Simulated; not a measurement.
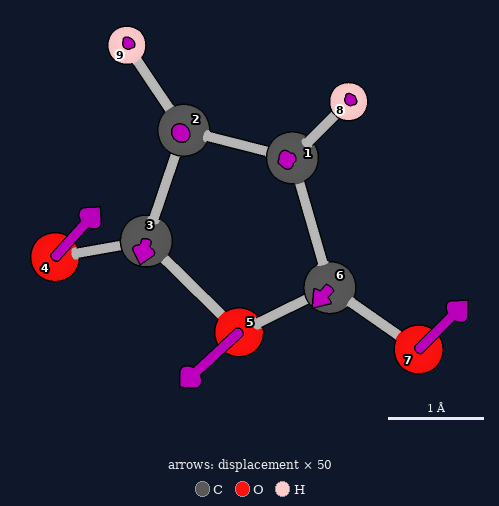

This is a relaxation of C$_{4}$H$_{2}$O$_{3}$. The starting structure is drawn; purple arrows show the displacements, magnified 50 times. The two geometries are superimposed by the best rigid fit.

Style: ball-and-stick. Shown from a free direction.



Level of theory: RKS PBE0-D4/def2-TZVP. Set-up: force threshold 0.005 eV/Å; at most 200 steps.

Describe the change and its energy.

The atom that moves furthest after the best rigid fit is O5 (0.025 Å). By element the largest moves are O 0.025 Å, C 0.006 Å, H 0.003 Å. Over 4 geometry steps the energy falls by 0.23 kJ/mol. The largest force component goes from 0.2 to 0.0039 eV/Å. The run took about 18 s of wall time on a shared GPU.

Hardware: one NVIDIA H100 GPU, with 4 threads of AMD EPYC 7R13. The host and GPU were shared, and the program was a development build.
